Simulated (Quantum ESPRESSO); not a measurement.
# 1T-HfTe2, 1 layer: a series in biaxial strain, part 2 of 7

What law, if any, do the results for 1T-HfTe2, 1 layer follow against biaxial strain?

Quantum ESPRESSO 7.5; plane-wave DFT, PBE, GBRV ultrasoft pseudopotentials.

So far. Step 2 (Relaxing cell and ions of the reference):  The last row is no step: it is a fresh SCF in the final cell with a new plane-wave basis, +1 meV from the row before.

## (3) Relaxation with pw.x, -4 %

Input file m0.relax.in:

```
&control
  prefix = 'm0.relax'
  outdir = './out'
  pseudo_dir = './pseudo'
  nstep = 40
  forc_conv_thr = 0.0003
  calculation = 'relax'
  tstress = .true.
/
&system
  ibrav = 0
  nat = 3
  ntyp = 2
  ecutwfc = 50
  ecutrho = 250
  occupations = 'smearing'
  smearing = 'fd'
  degauss = 0.002
/
&electrons
  conv_thr = 1e-09
  mixing_beta = 0.4
  electron_maxstep = 120
  mixing_mode = 'plain'
/
&ions
/
ATOMIC_SPECIES
  Te  127.6000  te_pbe_v1.uspp.F.UPF
  Hf  178.4900  hf_pbe_v1.uspp.F.UPF
CELL_PARAMETERS angstrom
  3.82730872800000 0.00000000000000 0.00000000000000
  -1.91365436352000 3.31454658624000 0.00000000000000
  0.00000000000000 0.00000000000000 18.79314733000000
ATOMIC_POSITIONS crystal
  Te  0.666666666700 0.333333333300 0.406005557800
  Hf  0.000000000000 0.000000000000 0.500000000000
  Te  0.333333333300 0.666666666700 0.593994442200
K_POINTS automatic
  12 12 1 0 0 0
```

Launch:

```sh
$ OMP_NUM_THREADS=1 mpirun -n 4 pw.x -nk 4 -in m0.relax.in > m0.relax.out
```

The program printed:

```text
[banner, memory and clock lines left out]
Program PWSCF v.7.5 starts
[citation notice left out]

[...]
Message from routine setup:
[...]
bravais-lattice index     =            0
     lattice parameter (alat)  =       7.2326  a.u.
     unit-cell volume          =    1608.8433 (a.u.)^3
     number of atoms/cell      =            3
     number of atomic types    =            2
     number of electrons       =        24.00
     number of Kohn-Sham states=           16
     kinetic-energy cutoff     =      50.0000  Ry
     charge density cutoff     =     250.0000  Ry
     scf convergence threshold =      1.0E-09
     mixing beta               =       0.4000
     number of iterations used =            8  plain     mixing
     energy convergence thresh.=      1.0E-04
     force convergence thresh. =      3.0E-04
     Exchange-correlation= SLA  PW   PBE  PBE
                           (   1   4   3   4   0   0   0)
     nstep                     =           40

[...]
PseudoPot. # 1 for Te read from file:
     ./pseudo/te_pbe_v1.uspp.F.UPF
     Pseudo is Ultrasoft + core correction, Zval =  6.0
     Generated by new atomic code, or converted to UPF format
     Using radial grid of  891 points,  5 beta functions with:
                l(1) =   0
                l(2) =   0
                l(3) =   1
                l(4) =   1
                l(5) =   2
     Q(r) pseudized with  6 coefficients,  rinner =    1.800   1.800   1.800
                                                       1.800   1.800

     PseudoPot. # 2 for Hf read from file:
     ./pseudo/hf_pbe_v1.uspp.F.UPF
     Pseudo is Ultrasoft + core correction, Zval = 12.0
     Generated by new atomic code, or converted to UPF format
     Using radial grid of  921 points,  8 beta functions with:
                l(1) =   0
                l(2) =   0
                l(3) =   0
                l(4) =   1
                l(5) =   1
                l(6) =   2
                l(7) =   2
                l(8) =   3
     Q(r) pseudized with  6 coefficients,  rinner =    1.200   1.200   1.200
                                                       1.200   1.200   1.200
                                                       1.200

     atomic species   valence    mass     pseudopotential
     Te                6.00   127.60000     Te( 1.00)
     Hf               12.00   178.49000     Hf( 1.00)

     12 Sym. Ops., with inversion, found

[...]
number of k points=    19  Fermi-Dirac smearing, width (Ry)=  0.0020
[...]
Dense  grid:   107483 G-vectors     FFT dimensions: (  40,  40, 180)

     Smooth grid:    76815 G-vectors     FFT dimensions: (  36,  36, 160)

     Check: negative core charge=   -0.000004

     Initial potential from superposition of free atoms

     starting charge      21.9996, renormalised to      24.0000

     negative rho (up, down):  1.181E-01 0.000E+00
     Starting wfcs are   21 randomized atomic wfcs

     per-process dynamical memory:    86.0 Mb

     Self-consistent Calculation

     iteration #  1     ecut=    50.00 Ry     beta= 0.40
     Davidson diagonalization with overlap
     ethr =  1.00E-02,  avg # of iterations =  2.9

     negative rho (up, down):  1.143E-01 0.000E+00

     total energy              =    -212.07970277 Ry
     estimated scf accuracy    <       1.09518090 Ry

     iteration #  2     ecut=    50.00 Ry     beta= 0.40
[...]
negative rho (up, down):  1.133E-01 0.000E+00

[...]
total energy              =    -212.09126928 Ry
     estimated scf accuracy    <       0.14051721 Ry

     iteration #  3     ecut=    50.00 Ry     beta= 0.40
[...]
negative rho (up, down):  1.137E-01 0.000E+00

[...]
total energy              =    -212.13243202 Ry
     estimated scf accuracy    <       0.03359618 Ry

     iteration #  4     ecut=    50.00 Ry     beta= 0.40
[...]
negative rho (up, down):  1.146E-01 0.000E+00

[...]
total energy              =    -212.13621530 Ry
     estimated scf accuracy    <       0.00666167 Ry

     iteration #  5     ecut=    50.00 Ry     beta= 0.40
[...]
negative rho (up, down):  1.147E-01 0.000E+00

[...]
total energy              =    -212.13548480 Ry
     estimated scf accuracy    <       0.00515914 Ry

     iteration #  6     ecut=    50.00 Ry     beta= 0.40
[...]
negative rho (up, down):  1.150E-01 0.000E+00

[...]
total energy              =    -212.13678210 Ry
     estimated scf accuracy    <       0.00093871 Ry

[...]
iteration # 11     ecut=    50.00 Ry     beta= 0.40
[...]
negative rho (up, down):  1.150E-01 0.000E+00

[...]
total energy              =    -212.13691918 Ry
     estimated scf accuracy    <       0.00000012 Ry

     iteration # 12     ecut=    50.00 Ry     beta= 0.40
[...]
negative rho (up, down):  1.150E-01 0.000E+00

[...]
total energy              =    -212.13691917 Ry
     estimated scf accuracy    <       0.00000006 Ry

     iteration # 13     ecut=    50.00 Ry     beta= 0.40
[...]
negative rho (up, down):  1.150E-01 0.000E+00

[...]
total energy              =    -212.13691917 Ry
     estimated scf accuracy    <          1.0E-08 Ry

     iteration # 14     ecut=    50.00 Ry     beta= 0.40
[...]
negative rho (up, down):  1.150E-01 0.000E+00

[...]
End of self-consistent calculation

          k = 0.0000 0.0000 0.0000 (  9613 PWs)   bands (ev):

   -62.4824 -31.1331 -31.1160 -31.1160 -12.1858 -11.0940  -4.6718  -1.8493
    -1.8493  -1.5125   0.7576   0.7576   1.0888   1.1955   1.1955   3.7707

          k = 0.0000 0.0962 0.0000 (  9574 PWs)   bands (ev):

   -62.4822 -31.1316 -31.1232 -31.1177 -12.1031 -11.0620  -4.5749  -2.2887
    -1.8249  -1.1931  -0.1615   0.2859   1.0700   1.6262   1.6662   3.9164

[...]
the Fermi energy is     0.1116 ev

!    total energy              =    -212.13691917 Ry
     estimated scf accuracy    <          3.6E-10 Ry
     smearing contrib. (-TS)   =      -0.00011386 Ry
     internal energy E=F+TS    =    -212.13680531 Ry

     The total energy is F=E-TS. E is the sum of the following terms:
     one-electron contribution =    -552.47685626 Ry
     hartree contribution      =     276.89004003 Ry
     xc contribution           =    -104.73671535 Ry
     ewald contribution        =     168.18672627 Ry

     convergence has been achieved in  14 iterations

     negative rho (up, down):  1.150E-01 0.000E+00

     Forces acting on atoms (cartesian axes, Ry/au):

     atom    1 type  1   force =     0.00000000    0.00000000   -0.02966214
     atom    2 type  2   force =    -0.00000000    0.00000000    0.00000000
     atom    3 type  1   force =     0.00000000    0.00000000    0.02966214

     Total force =     0.041949     Total SCF correction =     0.000026

     Computing stress (Cartesian axis) and pressure

     negative rho (up, down):  1.150E-01 0.000E+00
          total   stress  (Ry/bohr**3)                   (kbar)     P=       20.59
   0.00014713  -0.00000000   0.00000000           21.64       -0.00        0.00
  -0.00000000   0.00014713   0.00000000           -0.00       21.64        0.00
   0.00000000   0.00000000   0.00012560            0.00        0.00       18.48

     BFGS Geometry Optimization
     Energy error            =      1.8E-03 Ry
     Gradient error          =      3.0E-02 Ry/Bohr

     number of scf cycles    =   1
     number of bfgs steps    =   0

     energy             new  =    -212.1369191741 Ry

     new trust radius        =       0.0296621418 bohr
     new conv_thr            =       0.0000000010 Ry

ATOMIC_POSITIONS (crystal)
Te               0.6666666667        0.3333333333        0.4051703316
Hf              -0.0000000000        0.0000000000        0.5000000000
Te               0.3333333333        0.6666666667        0.5948296684

[...]
NEW-OLD atomic charge density approx. for the potential

     Check: negative core charge=   -0.000004

     negative rho (up, down):  1.150E-01 0.000E+00

     per-process dynamical memory:    93.6 Mb

[...]
!    total energy              =    -212.13847968 Ry
[...]
Total force =     0.032484     Total SCF correction =     0.000028
[...]
number of bfgs steps    =   1
[...]
energy             new  =    -212.1384796752 Ry
[...]
new trust radius        =       0.0326283560 bohr
[...]
!    total energy              =    -212.13974208 Ry
[...]
Total force =     0.022273     Total SCF correction =     0.000008
[...]
number of bfgs steps    =   2
[...]
energy             new  =    -212.1397420799 Ry
[...]
new trust radius        =       0.0489425340 bohr
[...]
!    total energy              =    -212.14076583 Ry
[...]
Total force =     0.007395     Total SCF correction =     0.000002
[...]
number of bfgs steps    =   3
[...]
energy             new  =    -212.1407658340 Ry
[...]
new trust radius        =       0.0243263366 bohr
[...]
!    total energy              =    -212.14089603 Ry
[...]
Total force =     0.000195     Total SCF correction =     0.000011
[...]
number of bfgs steps    =   4
[...]
energy             new  =    -212.1408960344 Ry
[...]
new trust radius        =       0.0006599179 bohr
[...]
Self-consistent Calculation

     iteration #  1     ecut=    50.00 Ry     beta= 0.40
     Davidson diagonalization with overlap
     ethr =  1.00E-06,  avg # of iterations =  2.0

     Threshold (ethr) on eigenvalues was too large:
     Diagonalizing with lowered threshold

     Davidson diagonalization with overlap
     ethr =  1.02E-10,  avg # of iterations =  5.1

     negative rho (up, down):  1.151E-01 0.000E+00

     total energy              =    -212.14089610 Ry
     estimated scf accuracy    <       0.00000008 Ry

[...]
iteration #  7     ecut=    50.00 Ry     beta= 0.40
[...]
negative rho (up, down):  1.151E-01 0.000E+00

[...]
End of self-consistent calculation

          k = 0.0000 0.0000 0.0000 (  9613 PWs)   bands (ev):

   -62.5594 -31.1684 -31.1665 -31.1665 -11.9963 -11.0605  -4.6237  -1.6023
    -1.5500  -1.5500   0.8539   0.8539   0.9810   1.2990   1.2990   3.7391

          k = 0.0000 0.0962 0.0000 (  9574 PWs)   bands (ev):

   -62.5592 -31.1732 -31.1681 -31.1670 -11.9166 -11.0242  -4.5265  -2.0964
    -1.5305  -1.1970  -0.0546   0.4094   1.0364   1.6269   1.7328   3.8652

[...]
the Fermi energy is     0.1008 ev

!    total energy              =    -212.14089613 Ry
     estimated scf accuracy    <          5.0E-12 Ry
     smearing contrib. (-TS)   =      -0.00010251 Ry
     internal energy E=F+TS    =    -212.14079362 Ry

     The total energy is F=E-TS. E is the sum of the following terms:
     one-electron contribution =    -541.45120280 Ry
     hartree contribution      =     271.37554079 Ry
     xc contribution           =    -104.65459974 Ry
     ewald contribution        =     162.58946814 Ry

     convergence has been achieved in   7 iterations

     negative rho (up, down):  1.151E-01 0.000E+00

     Forces acting on atoms (cartesian axes, Ry/au):

     atom    1 type  1   force =     0.00000000    0.00000000   -0.00000172
     atom    2 type  2   force =     0.00000000    0.00000000    0.00000000
     atom    3 type  1   force =     0.00000000    0.00000000    0.00000172

     Total force =     0.000002     Total SCF correction =     0.000004
     SCF correction compared to forces is large: reduce conv_thr to get better values

     Computing stress (Cartesian axis) and pressure

     negative rho (up, down):  1.151E-01 0.000E+00
          total   stress  (Ry/bohr**3)                   (kbar)     P=        8.94
   0.00008997  -0.00000000   0.00000000           13.24       -0.00        0.00
  -0.00000000   0.00008997   0.00000000           -0.00       13.24        0.00
   0.00000000   0.00000000   0.00000240            0.00        0.00        0.35

     Energy error            =      9.3E-08 Ry
     Gradient error          =      1.7E-06 Ry/Bohr

     bfgs converged in   6 scf cycles and   5 bfgs steps
     (criteria: energy <  1.0E-04 Ry, force <  3.0E-04 Ry/Bohr)

     End of BFGS Geometry Optimization

     Final energy             =    -212.1408961274 Ry

     File ./out/m0.relax.bfgs deleted, as requested
Begin final coordinates

ATOMIC_POSITIONS (crystal)
Te               0.6666666667        0.3333333333        0.4021698968
Hf              -0.0000000000        0.0000000000        0.5000000000
Te               0.3333333333        0.6666666667        0.5978301032
End final coordinates

[...]
```

Elapsed: 2.4 min, on 4 MPI ranks of Arm Neoverse V1, shared host; peak memory 1.1 GiB; 9.5 min of CPU time.

The steps of the relaxation:

| step | energy less that of the first step (eV) | largest force (eV/Å) |
| --- | --- | --- |
| 1 | 0.0000 | 0.7626 |
| 2 | -0.0212 | 0.5906 |
| 3 | -0.0384 | 0.4049 |
| 4 | -0.0523 | 0.1344 |
| 5 | -0.0541 | 0.0036 |
| 6 | -0.0541 | 0.0000 |

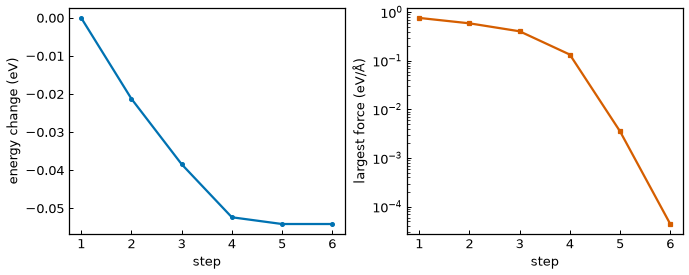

Energy and largest force along the relaxation.

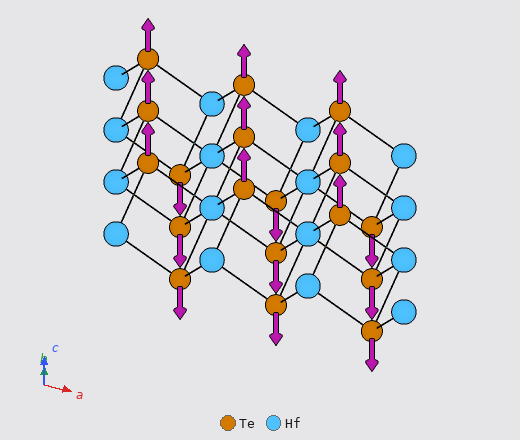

Displacements in the relaxation, exaggerated; the longest in the cell stands for 0.07 Å. 3×3×1 cells are drawn. Some periodic images of atoms are drawn too.

The atoms that moved most (Å):

| atom | dx | dy | dz | length |
| --- | --- | --- | --- | --- |
| Te1 | 0.000 | 0.000 | -0.072 | 0.072 |
| Te3 | 0.000 | 0.000 | 0.072 | 0.072 |

The relaxed structure:

```xyz
3
Lattice="3.8273 0.0000 0.0000 -1.9137 3.3145 0.0000 0.0000 0.0000 18.7931" Properties=species:S:1:pos:R:3
Te    1.9137    1.1048    7.5580
Hf    0.0000    0.0000    9.3966
Te    0.0000    2.2097   11.2351
```

The relaxation lowers the energy by 18 meV an atom.

Numbers from this step:

- free energy: -2886.3239 eV
- energy at zero smearing: -2886.3232 eV
- Fermi energy: 0.1008 eV

(Part 2 of 7 ends here.)

[Logs are printed without paths, hosts, clocks, repeated set-up lines and the standing remarks that a program may print on its own settings, such as how far it seeks lower states.]

[Hosts, paths, dates, database ids (printed as entryN), source tags and the programs' standing remarks are cut or masked in the printed files.]

[Maps of the electrostatic potential energy from the unnamed code leave out the sawtooth potential of an applied field or a dipole correction, so their vacuum need not be flat; planar profiles and work functions include it.]
